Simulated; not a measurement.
**Run report: K7NbTa7O24 (charge +1), single-point calculation (part 1 of 2)**

K7NbTa7O24 (defect cell, 39 atoms in the cell, total charge +1), computed with DFT, HSE06, PAW, plane waves (unnamed code).

Figures and captions count atoms from 1; the log counts them from 0 in places.

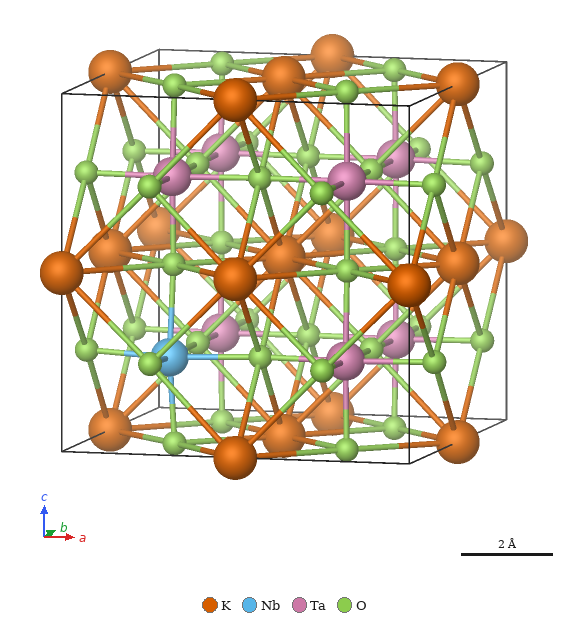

The structure (ball-and-stick view of the cell of the calculation, seen slightly off an axis).

**Summary**

| quantity | value |
| --- | --- |
| outcome | converged |
| electrons treated | 310 |
| free energy | −98517.5439 eV |
| Fermi energy | 7.269 eV |
| net moment of the cell | 2.00 μB |
| largest force (length of the vector) | 0.422 eV/Å |
| hardware | 8 threads of Intel Xeon @ 2.50GHz, 16 GiB of memory available, shared host |
| wall time | 7.5 min (CPU time 51 min) |
| peak memory | 2.8 GiB |

**Notes**

Warnings of the run: the gap may close elsewhere in the zone; the state was not tested for a lower one. Spin–orbit coupling is left out, which matters for Ta. The k-point mesh is coarse for a cell of this size, so the results may not be converged.

**Input**
```yaml
crystal:
  lattice:
    - [7.970878, 0.000000, 0.000000]
    - [0.000000, 7.970878, 0.000000]
    - [0.000000, 0.000000, 7.970878]
  atoms:
    - { symbol: K, position: [0.999546, 0.999373, 0.498952] }
    - { symbol: K, position: [0.999535, 0.498994, 0.999353] }
    - { symbol: K, position: [0.999683, 0.498852, 0.498882] }
    - { symbol: K, position: [0.499127, 0.999372, 0.999346] }
    - { symbol: K, position: [0.499030, 0.999519, 0.498810] }
    - { symbol: K, position: [0.499034, 0.498855, 0.999489] }
    - { symbol: K, position: [0.498926, 0.498788, 0.498756] }
    - { symbol: Nb, position: [0.242232, 0.242249, 0.242108], spin: 0.286 }
    - { symbol: Ta, position: [0.248229, 0.248164, 0.746500] }
    - { symbol: Ta, position: [0.248062, 0.746649, 0.247955] }
    - { symbol: Ta, position: [0.247592, 0.751231, 0.750999] }
    - { symbol: Ta, position: [0.746632, 0.248093, 0.248024] }
    - { symbol: Ta, position: [0.751288, 0.247536, 0.751095] }
    - { symbol: Ta, position: [0.751100, 0.751159, 0.247422] }
    - { symbol: Ta, position: [0.751423, 0.751392, 0.751249] }
    - { symbol: O, position: [0.253524, 0.253031, 0.000761], spin: 0.286 }
    - { symbol: O, position: [0.250926, 0.250560, 0.501241], spin: 0.286 }
    - { symbol: O, position: [0.252036, 0.748623, 0.000197] }
    - { symbol: O, position: [0.250060, 0.750601, 0.500361] }
    - { symbol: O, position: [0.748935, 0.251749, 0.000202] }
    - { symbol: O, position: [0.750956, 0.249678, 0.500373] }
    - { symbol: O, position: [0.747702, 0.747364, 0.999585] }
    - { symbol: O, position: [0.750126, 0.749818, 0.499703] }
    - { symbol: O, position: [0.000974, 0.253082, 0.253257], spin: 0.286 }
    - { symbol: O, position: [0.000426, 0.251680, 0.748685] }
    - { symbol: O, position: [0.000403, 0.748619, 0.251849] }
    - { symbol: O, position: [0.999791, 0.747365, 0.747461] }
    - { symbol: O, position: [0.501512, 0.250557, 0.250691], spin: 0.286 }
    - { symbol: O, position: [0.500601, 0.249680, 0.750697] }
    - { symbol: O, position: [0.500582, 0.750618, 0.249831] }
    - { symbol: O, position: [0.499914, 0.749756, 0.749934] }
    - { symbol: O, position: [0.253477, 0.000711, 0.253236], spin: 0.286 }
    - { symbol: O, position: [0.252114, 0.000114, 0.748781] }
    - { symbol: O, position: [0.250943, 0.501093, 0.250682], spin: 0.286 }
    - { symbol: O, position: [0.250083, 0.500241, 0.750744] }
    - { symbol: O, position: [0.749028, 0.000128, 0.251881] }
    - { symbol: O, position: [0.747694, 0.999488, 0.747500] }
    - { symbol: O, position: [0.750976, 0.500261, 0.249893] }
    - { symbol: O, position: [0.750215, 0.499568, 0.749953] }
  symmetry: { detect: false }
kpoints:
  mp_grid: { grid: [1, 1, 1], shift: [0.25, 0.25, 0.25] }
hamiltonian:
  xc: hse06
total_charge: 1
magnetization:
  spin_polarized: true
scf:
  occupations: { method: fermi_dirac, width: 0.01 }
output:
  forces: true
  eigenvalues: true
  populations: true
  charged_corrections: { epsilon: 200 }
  eigenstates: { kpoints: [[0.25, 0.25, 0.25]], e_range: [-6.0, 6.0], localisation: true }
  write_density: true
  write_potential: true
  elf: true
  volumetric_format: npy
```

Launch command:
```bash
dft run in.yaml --threads 8 --pin off --max-ram 15200MiB --runs-dir r --events-out ev --progress --plain
```

**The program's output**
```
Pseudopotentials: kind: paw
Functional definition: HSE06
  parameter a = 0.25
  parameter omega = 0.11/bohr
  exchange = pbe_x - a*pbe_x_sr(omega) + a*exact_x_sr(omega)
  correlation = pbe_c
Crystal: 39 atoms, lattice volume = 506.429 Å³
Basis set: ecut = 420 eV, 9843 PW (Γ), exchange–correlation on 108×108×108 points (8 copies of the dense FFT grid, shifted against one another)
Bands: 196, of which v1, the nominal top of the filled ones, is band 155 counted from 1 (154 counted from 0)
Symmetry: 1 space group operations
k-points: 1
Non-local potential: K, projectors of the file, l = 0: 3, l = 1: 2, l = 2: 2
Non-local potential: Nb, projectors of the file, l = 0: 3, l = 1: 2, l = 2: 2, l = 3: 1
Non-local potential: Ta, projectors of the file, l = 0: 3, l = 1: 2, l = 2: 2, l = 3: 1
Non-local potential: O, projectors of the file, l = 0: 2, l = 1: 2, l = 2: 1
PAW form: soft (Blöchl's): semilocal exchange-correlation on the pseudo side does not see the compensation charge
PAW frozen core: K, regenerated for the run's functional, and the local potential with it (the file was generated under x = pbe(κ = 0.804, μ = 0.2195149727645171), c = pbe(β = 0.06672455060314922))
PAW frozen core: Nb, regenerated for the run's functional, and the local potential with it (the file was generated under x = pbe(κ = 0.804, μ = 0.2195149727645171), c = pbe(β = 0.06672455060314922))
PAW frozen core: Ta, regenerated for the run's functional, and the local potential with it (the file was generated under x = pbe(κ = 0.804, μ = 0.2195149727645171), c = pbe(β = 0.06672455060314922))
PAW frozen core: O, regenerated for the run's functional, and the local potential with it (the file was generated under x = pbe(κ = 0.804, μ = 0.2195149727645171), c = pbe(β = 0.06672455060314922))
PAW one-centre angular grid: K, 110 points (default); XC on 64 Gauss nodes
PAW one-centre angular grid: Nb, 590 points (default); XC on 64 Gauss nodes
PAW one-centre angular grid: Ta, 590 points (default); XC on 64 Gauss nodes
PAW one-centre angular grid: O, 110 points (default); XC on 96 Gauss nodes
Initial density: superposition of atomic densities (chi_scale 0.1, normalization cell, long waves kept (reshape's long-wave potential 0.19 eV rms))
Starting moments: Σ|m| = 2.002 μB on 7 of 39 sites
Initial wavefunctions: pseudopotential atomic-orbital guess
Functional: x = pbe(κ = 0.804, μ = 0.2195149727645171), c = pbe(β = 0.06672455060314922), warm-up for x = pbe(κ = 0.804, μ = 0.2195149727645171) + 0.25 (exact − pbe) at short range (hse, ω = 0.20786987370883472 Å⁻¹), c = pbe(β = 0.06672455060314922); HSE06 as pw.x's `hse` composes it (authors' and Libxc's form: `xc: wpbeh`)
iter 1 solved again at ethr=9.25e-3 eV; its pass at ethr=1.00e-1 eV (dr2=2.87e1 eV) is discarded
SCF iter   1: F=—  HF=-98518.718062 eV  |F-HF|=—  |Δ(HF+E_count)|=         —  Δρ=3.34e-2 (↑3.25e-2 ↓3.34e-2)  dr2=2.92e1  dr2_m=2.61e-1  M=2.000 μB ∫|m|=2.164 μB  β_m=0.30  ethr=9.25e-3  ⟨swp⟩=4.0  Hψ=1973  notcnv=0
preconditioner: auto → none  [insulator: Δε(μ)=0.121 eV  Ē_g=13.601 eV  σ=0.010 eV  W_gap=0.65  n_scr=146 (ndim 8)  ℏωp=25.1 eV  f_vac=0.017  D(μ)=66.50/eV (n_scr^D=1020)]
SCF iter   2: F=—  HF=-98513.065335 eV  |F-HF|=—  |Δ(HF+E_count)|=    5.65e0  Δρ=2.78e-2 (↑2.30e-2 ↓2.78e-2)  dr2=1.29e1  dr2_m=3.07e-1  M=0.340 μB ∫|m|=0.729 μB  β_m=0.30  ethr=9.25e-3  ⟨swp⟩=5.5  Hψ=956  notcnv=0  defer=24
SCF iter   3: F=—  HF=-98512.066849 eV  |F-HF|=—  |Δ(HF+E_count)|=   9.98e-1  Δρ=1.96e-2 (↑1.64e-2 ↓1.96e-2)  dr2=7.59e0  dr2_m=1.04e-1  M=2.000 μB ∫|m|=2.189 μB  β_m=0.30  ethr=4.15e-3  ⟨swp⟩=6.5  Hψ=1013  notcnv=0
SCF iter   4: F=—  HF=-98511.111455 eV  |F-HF|=—  |Δ(HF+E_count)|=   9.55e-1  Δρ=1.66e-2 (↑8.06e-3 ↓1.66e-2)  dr2=2.79e0  dr2_m=2.73e-1  M=1.440 μB ∫|m|=1.799 μB  β_m=0.30  ethr=2.45e-3  ⟨swp⟩=12.0  Hψ=888  notcnv=0
SCF iter   5: F=—  HF=-98511.332996 eV  |F-HF|=—  |Δ(HF+E_count)|=   2.22e-1  Δρ=1.51e-2 (↑6.98e-3 ↓1.51e-2)  dr2=3.22e0  dr2_m=1.90e-1  M=1.997 μB ∫|m|=2.296 μB  β_m=0.30  ethr=9.00e-4  ⟨swp⟩=7.5  Hψ=925  notcnv=0
SCF iter   6: F=—  HF=-98511.197947 eV  |F-HF|=—  |Δ(HF+E_count)|=   1.35e-1  Δρ=1.20e-2 (↑7.41e-3 ↓1.20e-2)  dr2=2.23e0  dr2_m=8.16e-2  M=1.196 μB ∫|m|=1.574 μB  β_m=0.30  ethr=9.00e-4  ⟨swp⟩=5.0  Hψ=830  notcnv=0  defer=4
SCF iter   7: F=—  HF=-98511.141116 eV  |F-HF|=—  |Δ(HF+E_count)|=   5.68e-2  Δρ=1.06e-2 (↑4.41e-3 ↓1.06e-2)  dr2=1.39e0  dr2_m=9.45e-2  M=1.449 μB ∫|m|=1.815 μB  β_m=0.30  ethr=7.18e-4  ⟨swp⟩=5.5  Hψ=800  notcnv=0
SCF iter   8: F=—  HF=-98511.164611 eV  |F-HF|=—  |Δ(HF+E_count)|=   2.35e-2  Δρ=8.67e-3 (↑3.78e-3 ↓8.67e-3)  dr2=5.55e-1  dr2_m=8.80e-2  M=1.997 μB ∫|m|=2.325 μB  β_m=0.30  ethr=4.48e-4  ⟨swp⟩=4.5  Hψ=801  notcnv=0
SCF iter   9: F=—  HF=-98511.152046 eV  |F-HF|=—  |Δ(HF+E_count)|=   1.26e-2  Δρ=5.06e-3 (↑2.63e-3 ↓5.06e-3)  dr2=2.94e-1  dr2_m=2.54e-2  M=2.000 μB ∫|m|=2.349 μB  β_m=0.30  ethr=1.79e-4  ⟨swp⟩=4.0  Hψ=796  notcnv=0
SCF iter  10: F=—  HF=-98511.148878 eV  |F-HF|=—  |Δ(HF+E_count)|=   3.17e-3  Δρ=6.65e-3 (↑2.04e-3 ↓6.65e-3)  dr2=4.22e-1  dr2_m=5.23e-2  M=2.000 μB ∫|m|=2.391 μB  β_m=0.30  ethr=9.47e-5  ⟨swp⟩=5.0  Hψ=811  notcnv=0
SCF iter  11: F=—  HF=-98511.139485 eV  |F-HF|=—  |Δ(HF+E_count)|=   9.39e-3  Δρ=5.71e-3 (↑1.61e-3 ↓5.71e-3)  dr2=2.84e-1  dr2_m=4.00e-2  M=2.000 μB ∫|m|=2.416 μB  β_m=0.30  ethr=9.47e-5  ⟨swp⟩=4.5  Hψ=800  notcnv=0
Mixer restart at iter 11: flushing history
spin-set hold released at iteration 11 (site moments contracting): the magnetisation degrees of freedom join the quasi-Newton model from the next iteration; the mixer history was flushed
SCF iter  12: F=—  HF=-98511.358596 eV  |F-HF|=—  |Δ(HF+E_count)|=   2.19e-1  Δρ=1.44e-2 (↑2.80e-3 ↓1.44e-2)  dr2=2.65e0  dr2_m=1.88e-1  M=2.000 μB ∫|m|=2.474 μB  β_m=0.13  ethr=9.17e-5  ⟨swp⟩=6.0  Hψ=1028  notcnv=0  defer=4  recentre
SCF iter  13: F=—  HF=-98511.130871 eV  |F-HF|=—  |Δ(HF+E_count)|=   2.28e-1  Δρ=3.28e-3 (↑1.32e-3 ↓3.28e-3)  dr2=4.44e-2  dr2_m=1.88e-2  M=2.000 μB ∫|m|=2.423 μB  β_m=0.13  ethr=9.17e-5  ⟨swp⟩=6.0  Hψ=955  notcnv=0  defer=4
SCF iter  14: F=—  HF=-98511.129997 eV  |F-HF|=—  |Δ(HF+E_count)|=   8.74e-4  Δρ=2.12e-3 (↑1.23e-3 ↓2.12e-3)  dr2=2.05e-2  dr2_m=1.00e-2  M=2.000 μB ∫|m|=2.426 μB  β_m=0.23  ethr=1.43e-5  ⟨swp⟩=3.5  Hψ=791  notcnv=0  defer=4
SCF iter  15: F=—  HF=-98511.137370 eV  |F-HF|=—  |Δ(HF+E_count)|=   7.37e-3  Δρ=3.88e-3 (↑1.11e-3 ↓3.88e-3)  dr2=1.45e-1  dr2_m=1.94e-2  M=2.000 μB ∫|m|=2.442 μB  β_m=0.10  ethr=6.62e-6  ⟨swp⟩=6.0  Hψ=865  notcnv=0  defer=4  recentre
SCF iter  16: F=—  HF=-98511.130911 eV  |F-HF|=—  |Δ(HF+E_count)|=   6.46e-3  Δρ=1.45e-3 (↑1.12e-3 ↓1.45e-3)  dr2=7.78e-3  dr2_m=6.08e-3  M=2.000 μB ∫|m|=2.436 μB  β_m=0.12  ethr=6.62e-6  ⟨swp⟩=6.0  Hψ=848  notcnv=0
SCF iter  17: F=—  HF=-98511.134788 eV  |F-HF|=—  |Δ(HF+E_count)|=   3.88e-3  Δρ=2.49e-3 (↑7.25e-4 ↓2.49e-3)  dr2=4.71e-2  dr2_m=9.73e-3  M=2.000 μB ∫|m|=2.462 μB  β_m=0.03  ethr=2.51e-6  ⟨swp⟩=5.0  Hψ=809  notcnv=0  defer=4  recentre
SCF iter  18: F=—  HF=-98511.131965 eV  |F-HF|=—  |Δ(HF+E_count)|=   2.82e-3  Δρ=1.16e-3 (↑9.55e-4 ↓1.16e-3)  dr2=4.74e-3  dr2_m=4.29e-3  M=2.000 μB ∫|m|=2.449 μB  β_m=0.05  ethr=2.51e-6  ⟨swp⟩=5.0  Hψ=793  notcnv=0  defer=4
SCF iter  19: F=—  HF=-98511.134490 eV  |F-HF|=—  |Δ(HF+E_count)|=   2.52e-3  Δρ=1.27e-3 (↑5.80e-4 ↓1.27e-3)  dr2=9.68e-3  dr2_m=2.78e-3  M=2.000 μB ∫|m|=2.476 μB  β_m=0.08  ethr=1.53e-6  ⟨swp⟩=5.0  Hψ=845  notcnv=0  defer=3
Initial density: handed on by an earlier stage of this run
Starting moments: Σ|m| = 2.002 μB on 7 of 39 sites; this step starts from the density that it was given
Initial wavefunctions: those handed on with the density
Functional: x = pbe(κ = 0.804, μ = 0.2195149727645171) + 0.25 (exact − pbe) at short range (hse, ω = 0.20786987370883472 Å⁻¹), c = pbe(β = 0.06672455060314922); HSE06 as pw.x's `hse` composes it (authors' and Libxc's form: `xc: wpbeh`)
Exchange kernel: α = 0.2500, screened, ω = 0.2079 Å⁻¹, Wigner–Seitz truncation, v(0) = 776.2498 eV·Å³, q-mesh 1×1×1, nearest image of the exchange supercell L = 7.97 Å, pair-density grid 40×40×40, without the augmentation charges, whose exchange is taken in its separable form (sized by the pseudopotential files, 54×54×54 at the most)
Frozen-core exchange: fock
preconditioner: auto → Kerker (q_TF=auto, 2.514 Å⁻¹)  [metal: Δε(μ)=0.003 eV  Ē_g=15.259 eV  σ=0.010 eV  W_gap=0.08  n_scr=146 (ndim 8)  ℏωp=25.1 eV  f_vac=0.044  D(μ)=49.71/eV (n_scr^D=618)]
spin=Collinear: Kerker preconditioning applied to the charge; magnetization (m = ρ↑ − ρ↓) channel mixes plain (no charge-response kernel on spin).
hybrid outer 1: dexx = +1.435e-1 eV, tail = 8.98e-2 eV
preconditioner: auto → none  [insulator: Δε(μ)=0.095 eV  Ē_g=15.031 eV  σ=0.010 eV  W_gap=0.98  n_scr=146 (ndim 8)  ℏωp=25.1 eV  f_vac=0.046  D(μ)=1.71/eV (n_scr^D=0)]
hybrid outer 2: dexx = +1.178e-1 eV, tail = 9.23e-1 eV, first dr2_mag = 1.43e-2 eV (risen), Δε = 2.30e-1 eV (about 4.98e-2 eV left of the loop's levels), ΔF = 9.78e-2 eV/Å (tail 3.72e0)
preconditioner: auto → none  [insulator: Δε(μ)=0.486 eV  Ē_g=15.033 eV  σ=0.010 eV  W_gap=1.00  n_scr=146 (ndim 8)  ℏωp=25.1 eV  f_vac=0.046  D(μ)=0.00/eV (n_scr^D=0)]
Mixer restart at iter 25: flushing history
hybrid outer 3: dexx = +6.105e-1 eV, tail = 3.80e-3 eV, Δε = 3.08e-1 eV (about 6.06e-2 eV left of the loop's levels), ΔF = 2.85e-1 eV/Å (tail 1.52e-1)
preconditioner: auto → none  [insulator: Δε(μ)=0.712 eV  Ē_g=15.041 eV  σ=0.010 eV  W_gap=1.00  n_scr=146 (ndim 8)  ℏωp=25.1 eV  f_vac=0.046  D(μ)=0.00/eV (n_scr^D=0)]
SCF iter   9: F=—  HF=-98517.543912 eV  |F-HF|=—  |Δ(HF+E_count)|=   8.75e-9  Δρ=3.46e-6 (↑3.23e-6 ↓3.46e-6)  dr2=7.32e-8  dr2_m=3.61e-8  M=2.000 μB ∫|m|=3.019 μB  β_m=0.60  ethr=1.70e-10  ⟨swp⟩=5.5  Hψ=981  notcnv=0  defer=2
SCF iter  10: F=—  HF=-98517.543912 eV  |F-HF|=—  |Δ(HF+E_count)|=   2.79e-8  Δρ=2.87e-6 (↑1.42e-6 ↓2.87e-6)  dr2=6.85e-8  dr2_m=1.28e-8  M=2.000 μB ∫|m|=3.019 μB  β_m=0.63  ethr=2.00e-11  ⟨swp⟩=6.0  Hψ=976  notcnv=0  defer=2
SCF iter  11: F=—  HF=-98517.543912 eV  |F-HF|=—  |Δ(HF+E_count)|=   7.71e-9  Δρ=1.95e-6 (↑1.16e-6 ↓1.95e-6)  dr2=4.43e-8  dr2_m=4.74e-9  M=2.000 μB ∫|m|=3.019 μB  β_m=0.57  ethr=1.91e-11  ⟨swp⟩=6.0  Hψ=889  notcnv=0  defer=2
SCF iter  12: F=—  HF=-98517.543912 eV  |F-HF|=—  |Δ(HF+E_count)|=   1.99e-9  Δρ=9.74e-7 (↑8.57e-7 ↓9.74e-7)  dr2=1.10e-8  dr2_m=1.95e-9  M=2.000 μB ∫|m|=3.019 μB  β_m=0.54  ethr=1.25e-11  ⟨swp⟩=5.0  Hψ=829  notcnv=0  defer=2
SCF iter  13: F=—  HF=-98517.543912 eV  |F-HF|=—  |Δ(HF+E_count)|=  6.84e-10  Δρ=6.23e-7 (↑4.51e-7 ↓6.23e-7)  dr2=1.81e-9  dr2_m=1.03e-9  M=2.000 μB ∫|m|=3.019 μB  β_m=0.71  ethr=5.55e-12 (applied; sched 3.20e-12)  ⟨swp⟩=5.0  Hψ=772  notcnv=0  defer=2
SCF iter  14: F=—  HF=-98517.543912 eV  |F-HF|=—  |Δ(HF+E_count)|=   1.11e-9  Δρ=4.83e-7 (↑3.25e-7 ↓4.83e-7)  dr2=3.30e-9  dr2_m=2.64e-10  M=2.000 μB ∫|m|=3.019 μB  β_m=0.58  ethr=5.35e-12 (applied; sched 1.00e-12)  ⟨swp⟩=6.0  Hψ=737  notcnv=0
SCF iter  15: F=—  HF=-98517.543912 eV  |F-HF|=—  |Δ(HF+E_count)|=  5.53e-10  Δρ=2.23e-7 (↑1.17e-7 ↓2.23e-7)  dr2=3.66e-10  dr2_m=7.74e-11  M=2.000 μB ∫|m|=3.019 μB  β_m=0.68  ethr=5.04e-12 (applied; sched 1.00e-12)  ⟨swp⟩=5.0  Hψ=710  notcnv=0
SCF iter  16: F=-98517.543912 eV  HF=-98517.543912 eV  |F-HF|=1.31e-10  |Δ(HF+E_count)|=  1.75e-10  Δρ=1.71e-7 (↑6.61e-8 ↓1.71e-7)  dr2=2.26e-10  dr2_m=3.23e-11  M=2.000 μB ∫|m|=3.019 μB  ethr=5.05e-12 (applied; sched 1.00e-12)  ⟨swp⟩=6.0  Hψ=712  notcnv=0
SCF 5 converged in 16 iterations: F = -98517.543912 eV  dr2 = 2.26e-10
  Residual-converged pass: ⟨swp⟩=3.0  Hψ=835  notcnv=0  max |occ|·‖R‖ = 2.0e-7 eV (tolerance 2.7e-7 eV)  dr2=2.38e-10  dr2_m=3.49e-11  dr2_onsite=1.21e-11  max |Δocc| = 2.5e-24
  greatest PAW one-centre occupation: 1.000 electrons in one spin orbital (limit 2), on the Nb atom at site 7 (counted from 0), in its partial waves of l = 0
```
